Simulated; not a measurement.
## ZrSeS (1T monolayer): band gap by G0W0 on HSE06

Wanted: the fundamental gap of ZrSeS (1T monolayer) with a many-body correction, and what it costs.

Method: HSE06, then G0W0 on it, plane waves, PAW, in the unnamed code.

### Step 1. The starting structure

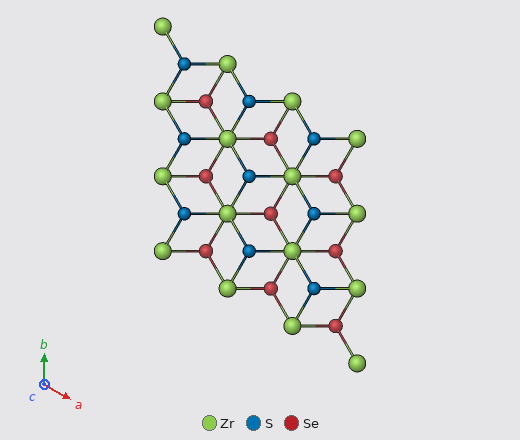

The cell as given, from above (zirconium green, sulfur blue, selenium red). 3×3×1 cells are drawn. Some periodic images of atoms are drawn too.

The cell holds 3 atoms: 1 Zr, 1 S and 1 Se. Its edges and angles: a = 3.659 Å, b = 3.659 Å, c = 29.300 Å, α = 90.0°, β = 90.0°, γ = 120.0°. Vacuum lies along c.

The structure was relaxed with PBEsol-D3(BJ). The runs that relaxed it are not among those shown. The Coulomb interaction is cut off across the vacuum.

### Step 2. The starting point: HSE06

The screened hybrid is the usual rung above semilocal functionals: a quarter of exact exchange, cut off beyond a few ångström.

This step: DFT, HSE06, plane waves, PAW; PAW set soft_1.

input.yaml

```yaml
crystal:
  lattice:
    - [3.6593573383, 0.0, 0.0]
    - [-1.8296786691, 3.1690964165, 0.0]
    - [0.0, 0.0, 29.3]
  atoms:
    - { symbol: Zr, position: [0.0, 0.0, 0.5040605163] }
    - { symbol: S, position: [0.3333333333, 0.6666666667, 0.5518313678] }
    - { symbol: Se, position: [0.6666666667, 0.3333333333, 0.4481686322] }
  periodic: [true, true, false]
kpoints:
  mp_grid: { grid: [6, 6, 1] }
  band_path:
    path: [[0.0, 0.0, 0.0], [0.5, 0.0, 0.0], [0.3333333333, 0.3333333333, 0.0]]
    npoints: 1
hamiltonian:
  xc: hse06
  pseudopotentials: { kind: paw, paw: { folder: soft_1 } }
scf:
  occupations: { method: fixed }
  n_extra_bands: 5
output:
  eigenvalues: true
```

Started as:

```sh
> dft run input.yaml --threads 4 --pin off --max-ram 17510MiB --backend cpu --events-out ev --progress --plain --runs-dir out
```

Numbers of over 12 decimals in the logs are rounded to 6 here.

The log of the run:

```text
scf.n_extra_bands = 5 over 17 filled bands (N_el = 34.0): the run solves 22 bands
Engine: dft, aarch64-unknown-linux-gnu
Pseudopotentials: kind: paw
Pseudopotential: Zr, paw, valence charge 12, recommended cutoff 420 eV (normal), soft_1/Zr.paw
Pseudopotential: S, paw, valence charge 6, recommended cutoff 420 eV (normal), soft_1/S.paw
Pseudopotential: Se, paw, valence charge 16, recommended cutoff 420 eV (normal), soft_1/Se.paw
Functional definition: HSE06
  parameter a = 0.25
  parameter omega = 0.11/bohr
  exchange = pbe_x - a*pbe_x_sr(omega) + a*exact_x_sr(omega)
  correlation = pbe_c
davidson cushion auto → on  (no smearing: the cushion is to keep the highest requested band from converging to the state above it; pin scf.eigensolver.cushion to override)
Crystal: 3 atoms, lattice volume = 339.788 Å³
Basis set: ecut = 420 eV, 6577 PW (Γ)
Bands: 22, of which v1, the nominal top of the filled ones, is band 17 counted from 1 (16 counted from 0)
Symmetry: 6 space group operations
Space group: P3m1 (ITA 156), of the structure as read, at distance tolerance 7.0e-5 Å
k-points: 7 of 36 (time reversal used)
Non-local potential: Zr, projectors of the file, l = 0: 3, l = 1: 2, l = 2: 2, l = 3: 1
Non-local potential: S, projectors of the file, l = 0: 2, l = 1: 2, l = 2: 1
Non-local potential: Se, projectors of the file, l = 0: 2, l = 1: 2, l = 2: 3, l = 3: 1
PAW form: soft (Blöchl's): semilocal exchange-correlation on the pseudo side does not see the compensation charge
PAW frozen core: Zr, regenerated for the run's functional, and the local potential with it (the file was generated under x = pbe(κ = 0.804, μ = 0.219515), c = pbe(β = 0.066725))
PAW frozen core: S, regenerated for the run's functional, and the local potential with it (the file was generated under x = pbe(κ = 0.804, μ = 0.219515), c = pbe(β = 0.066725))
PAW frozen core: Se, regenerated for the run's functional, and the local potential with it (the file was generated under x = pbe(κ = 0.804, μ = 0.219515), c = pbe(β = 0.066725))
PAW one-centre angular grid: Zr, 590 points (default); XC on 64 Gauss nodes
PAW one-centre angular grid: S, 110 points (default); XC on 64 Gauss nodes
PAW one-centre angular grid: Se, 590 points (default); XC on 64 Gauss nodes
Initial density: superposition of atomic densities (neutral atoms: chi_scale 0, normalization atom)
Initial wavefunctions: pseudopotential atomic-orbital guess
Functional: x = pbe(κ = 0.804, μ = 0.219515), c = pbe(β = 0.066725), warm-up for x = pbe(κ = 0.804, μ = 0.219515) + 0.25 (exact − pbe) at short range (hse, ω = 0.207870 Å⁻¹), c = pbe(β = 0.066725); HSE06 as pw.x's `hse` composes it (authors' and Libxc's form: `xc: wpbeh`)
iter 1 solved again at ethr=6.27e-3 eV; its pass at ethr=1.00e-1 eV (dr2=2.13e0 eV) is discarded
SCF iter   1: F=—  HF=-10559.953892 eV  |F-HF|=—  |Δ(HF+E_count)|=         —  Δρ=2.01e-2  dr2=2.14e0  ethr=6.27e-3  ⟨swp⟩=4.7  Hψ=855  notcnv=0
preconditioner: auto → none  [insulator: Δε(μ)=1.156 eV  Ē_g=8.789 eV  n_scr=16 (ndim 8)  ℏωp=8.1 eV  f_vac=0.759]
SCF iter   2: F=—  HF=-10559.410398 eV  |F-HF|=—  |Δ(HF+E_count)|=   5.43e-1  Δρ=9.69e-3  dr2=5.80e-1  ethr=6.27e-3  ⟨swp⟩=3.0  Hψ=426  notcnv=0
SCF iter   3: F=—  HF=-10559.431080 eV  |F-HF|=—  |Δ(HF+E_count)|=   2.07e-2  Δρ=6.61e-3  dr2=7.35e-1  ethr=1.71e-3  ⟨swp⟩=4.4  Hψ=430  notcnv=0  defer=3
SCF iter   4: F=—  HF=-10559.353967 eV  |F-HF|=—  |Δ(HF+E_count)|=   7.71e-2  Δρ=4.18e-3  dr2=1.82e-1  ethr=1.71e-3  ⟨swp⟩=3.6  Hψ=375  notcnv=0
SCF iter   5: F=—  HF=-10559.330158 eV  |F-HF|=—  |Δ(HF+E_count)|=   2.38e-2  Δρ=2.33e-3  dr2=2.00e-2  ethr=5.36e-4  ⟨swp⟩=3.0  Hψ=371  notcnv=0
SCF iter   6: F=—  HF=-10559.330490 eV  |F-HF|=—  |Δ(HF+E_count)|=   3.32e-4  Δρ=9.45e-4  dr2=2.51e-3  ethr=5.88e-5  ⟨swp⟩=3.4  Hψ=382  notcnv=0
iter 7 solved again at ethr=4.61e-7 eV; its pass at ethr=7.39e-6 eV (dr2=1.57e-4 eV) is discarded
SCF iter   7: F=—  HF=-10559.330804 eV  |F-HF|=—  |Δ(HF+E_count)|=   3.14e-4  Δρ=2.66e-4  dr2=1.63e-4  ethr=4.61e-7  ⟨swp⟩=4.0  Hψ=839  notcnv=0  defer=1
SCF iter   8: F=-10559.330834 eV  HF=-10559.330836 eV  |F-HF|=1.58e-6  |Δ(HF+E_count)|=   3.21e-5  Δρ=7.72e-5  dr2=1.24e-5  ethr=4.61e-7  ⟨swp⟩=2.9  Hψ=353  notcnv=0
SCF 1 stopped early in 8 iterations: F = -10559.330834 eV  dr2 = 1.24e-5
  greatest PAW one-centre occupation: 1.000 electrons in one spin orbital (limit 2), on the Se atom at site 2 (counted from 0), in its partial waves of l = 2
Initial density: handed on by an earlier stage of this run
Initial wavefunctions: those handed on with the density
Functional: x = pbe(κ = 0.804, μ = 0.219515) + 0.25 (exact − pbe) at short range (hse, ω = 0.207870 Å⁻¹), c = pbe(β = 0.066725); HSE06 as pw.x's `hse` composes it (authors' and Libxc's form: `xc: wpbeh`)
Exchange kernel: α = 0.2500, screened, ω = 0.2079 Å⁻¹, Wigner–Seitz truncation, v(0) = 1046.4173 eV·Å³, q-mesh 6×6×1, nearest image of the exchange supercell L = 21.96 Å, pair-density grid 18×18×125, without the augmentation charges, whose exchange is taken in its separable form by FFT convolution over the k-point mesh (sized by the pseudopotential files, 24×24×200 at the most), smooth part of the exact exchange by density-matrix convolution
Frozen-core exchange: fock
[...]
preconditioner: auto → none  [insulator: Δε(μ)=1.407 eV  Ē_g=9.808 eV  n_scr=16 (ndim 8)  ℏωp=8.1 eV  f_vac=0.769]
[...]
SCF iter   3: F=—  HF=-10563.971851 eV  |F-HF|=—  |Δ(HF+E_count)|=   5.95e-2  Δρ=1.51e-3  dr2=1.26e-2  ethr=3.65e-7  ⟨swp⟩=7.9  Hψ=773  notcnv=0  defer=5
SCF iter   4: F=—  HF=-10563.980024 eV  |F-HF|=—  |Δ(HF+E_count)|=   8.17e-3  Δρ=3.29e-4  dr2=4.89e-4  ethr=3.65e-7  ⟨swp⟩=5.4  Hψ=644  notcnv=0
SCF iter   5: F=—  HF=-10563.980326 eV  |F-HF|=—  |Δ(HF+E_count)|=   3.03e-4  Δρ=2.09e-4  dr2=3.53e-4  ethr=3.65e-7  ⟨swp⟩=4.3  Hψ=537  notcnv=0
SCF iter   6: F=—  HF=-10563.980253 eV  |F-HF|=—  |Δ(HF+E_count)|=   7.36e-5  Δρ=6.61e-5  dr2=2.07e-5  ethr=3.65e-7  ⟨swp⟩=3.1  Hψ=417  notcnv=0
SCF iter   7: F=-10563.980250 eV  HF=-10563.980251 eV  |F-HF|=8.84e-7  |Δ(HF+E_count)|=   1.40e-6  Δρ=1.18e-5  dr2=4.55e-6  ethr=5.07e-8  ⟨swp⟩=4.0  Hψ=449  notcnv=0
SCF 2 stopped early in 7 iterations: F = -10563.980250 eV  dr2 = 4.55e-6
hybrid outer 1: dexx = +1.372e-2 eV, tail = 7.66e-5 eV
Exchange kernel: α = 0.2500, screened, ω = 0.2079 Å⁻¹, Wigner–Seitz truncation, v(0) = 1046.4173 eV·Å³, q-mesh 6×6×1, nearest image of the exchange supercell L = 21.96 Å, pair-density grid 18×18×125, without the augmentation charges, whose exchange is taken in its separable form by FFT convolution over the k-point mesh (sized by the pseudopotential files, 24×24×200 at the most), smooth part of the exact exchange by density-matrix convolution
Frozen-core exchange: fock
SCF iter   1: F=—  HF=-10563.980363 eV  |F-HF|=—  |Δ(HF+E_count)|=         —  Δρ=3.07e-5  dr2=8.66e-6  ethr=1.13e-6  ⟨swp⟩=2.4  Hψ=346  notcnv=0
preconditioner: auto → none  [insulator: Δε(μ)=1.228 eV  Ē_g=9.617 eV  n_scr=16 (ndim 8)  ℏωp=8.1 eV  f_vac=0.769]
SCF iter   2: F=—  HF=-10563.980363 eV  |F-HF|=—  |Δ(HF+E_count)|=   3.13e-7  Δρ=1.64e-5  dr2=1.35e-6  ethr=2.08e-8  ⟨swp⟩=4.3  Hψ=502  notcnv=0
SCF iter   3: F=—  HF=-10563.980364 eV  |F-HF|=—  |Δ(HF+E_count)|=   5.22e-7  Δρ=8.93e-6  dr2=3.37e-7  ethr=3.38e-9  ⟨swp⟩=4.4  Hψ=441  notcnv=0  defer=2
iter 4 solved again at ethr=2.11e-11 eV; its pass at ethr=7.86e-10 eV (dr2=7.16e-9 eV) is discarded
SCF iter   4: F=-10563.980364 eV  HF=-10563.980364 eV  |F-HF|=8.66e-9  |Δ(HF+E_count)|=   6.52e-8  Δρ=1.86e-6  dr2=1.42e-8  ethr=2.11e-11  ⟨swp⟩=3.9  Hψ=824  notcnv=0  defer=1
SCF 3 converged in 4 iterations: F = -10563.980364 eV  dr2 = 1.42e-8
hybrid outer 2: dexx = +1.037e-6 eV, tail = 5.70e-8 eV, Δε = 2.36e-3 eV (about 1.17e-4 eV left of the loop's levels)
the search or the solves at the SCF's close seem to have found levels that the self-consistency loop had missed (the run counts 1). By its estimate they hold under 1e-12 electrons; where the run keeps them, the occupations were computed again with them
NSCF: frozen V_eff on 3 k-points
hybrid SCF converged: 2 outer / 11 inner (+8 warm-up), last move |dexx| = 1.04e-6 eV, tail = 5.70e-8 eV
Stability not checked: this state was not tested for a lower state beside it, because the functional holds exact exchange (a hybrid, or Hartree-Fock), whose exchange loop this test does not read (fock_operator; see scf.lower_state_search)
Free energy (F): -10563.980364 eV
Frozen-core exchange: fock
Harris-Foulkes:  -10563.980364 eV  (|F-HF|=8.66e-9)
Internal energy: -10563.980364 eV  (E = F + TS)
E sigma→0 (E₀):  -10563.980364 eV
Fermi energy:    -6.253344 eV
--- Per-component energies (eV) ---
  E_band       = -1086.103573
  E_kinetic    = 532.132509
  E_local      = -56522.632181  (includes V_loc(G=0)·N_el)
  E_nonlocal   = -249.935054
  E_hartree    = 27939.535329
  E_xc         = -265.893362
  E_vxc        = -286.265694  (∫ρ·V_xc dr)
  E_exx        = -111.221105  (= α·E_x^exact, valence–valence)
  E_paw        = -5656.973197  (= ΣΔE_a)
  E_vpaw       = -216.025434  (= ΣTr[D̂ρ^β])
  E_aug_tail   = -0.000404  (compensation charges beyond the density's cutoff)
  E_ewald      = 23772.565524
  E_core_change = -1.558423  (= ΣΔE_core)
  E_smearing   = -0.000000  (= −TS)
  E_closure    = 0.000000  (closes the sum)
  Σ components = -10563.980364   (vs F -10563.980364, Δ=-1.82e-12)
--- Band table (eV; the first three rows and the last of 7) ---
  k-point 0: bands = [... 13 lower, -9.5663, -7.7099, -6.2533, -6.2533, -4.2496, -4.2496, -3.4157, -0.6441, ... 1 higher]
  k-point 1: bands = [... 13 lower, -9.4406, -8.0467, -7.1951, -6.9354, -4.3054, -3.3966, -2.9580, -1.4677, ... 1 higher]
  k-point 2: bands = [... 13 lower, -9.4353, -9.3704, -7.6577, -7.4269, -4.8120, -2.5829, -2.3457, -0.6459, ... 1 higher]
  k-point 6: bands = [... 13 lower, -10.1679, -8.9316, -8.6363, -8.6114, -3.3178, -2.8315, -2.5503, -0.6348, ... 1 higher]
  the weakly bound empty levels are not read free of the cell's end (exact_exchange)
```

Elapsed: 91 s, on 4 threads of Arm Neoverse V1, shared host; peak memory 4.8 GiB.

This step gave:

| Property | Result |
| --- | --- |
| gap | 1.229 eV |
| valence top at | Γ |
| conduction bottom at | M |
| least direct gap | 2.004 eV |
| cell height | 29.30 Å |
| thickness between outer atoms | 3.037 Å |
| ionisation potential (top face) | 6.214 eV |
| electron affinity (top face) | 4.985 eV |
| exact-exchange fraction | 0.25 |

The gap is indirect, with the least direct gap 0.77 eV higher.

(Part 1 of 2 ends here.)

[Paths, hosts, dates, memory and timing lines, banners, echoed tables and standing remarks are left out of the program output.]

[Logs are printed without paths, hosts, clocks, repeated set-up lines and the standing remarks that a program may print on its own settings, such as how far it seeks lower states.]

[Runs of the session that timed out or met a known fault of the program may be left out.]

[Cells called generated may have been cut or substituted from an entry of the Crystallography Open Database or the Materials Project.]

[Hosts, paths, dates, database ids (printed as entryN), source tags and the programs' standing remarks are cut or masked in the printed files.]
